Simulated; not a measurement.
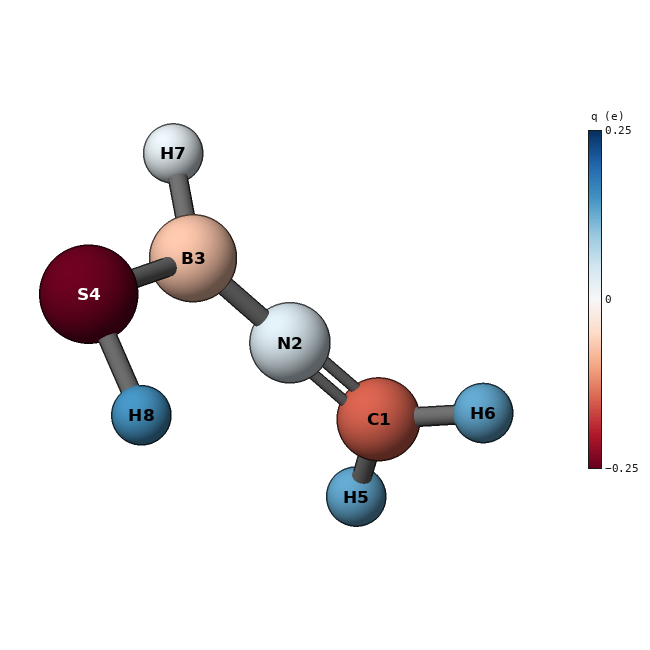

Atoms are coloured by their Mulliken charges. Computed geometry: PBE0-D4/def2-TZVP optimisation. No frequency run is at hand to confirm it as a minimum. Level of theory: RKS PBE0-D4/def2-TZVP.

Q: Which atom carries the highest charge (most positive or least negative)?

A: H8 (0.15 e).

Q: And the lowest?

A: S4 (−0.25 e).

List the Mulliken charges.

| atom | value (e) |
| --- | --- |
| C1 | −0.15 |
| N2 | 0.03 |
| B3 | −0.07 |
| S4 | −0.25 |
| H5 | 0.13 |
| H6 | 0.13 |
| H7 | 0.02 |
| H8 | 0.15 |

Mulliken values depend strongly on the basis set and can even reverse the polarity of a bond.

The PBE0-D4/def2-TZVP relaxation behind this (8 atoms in its input) took 28 s (wall time) on 2 threads of Arm Neoverse V2. The host was shared, and the program was a development build.
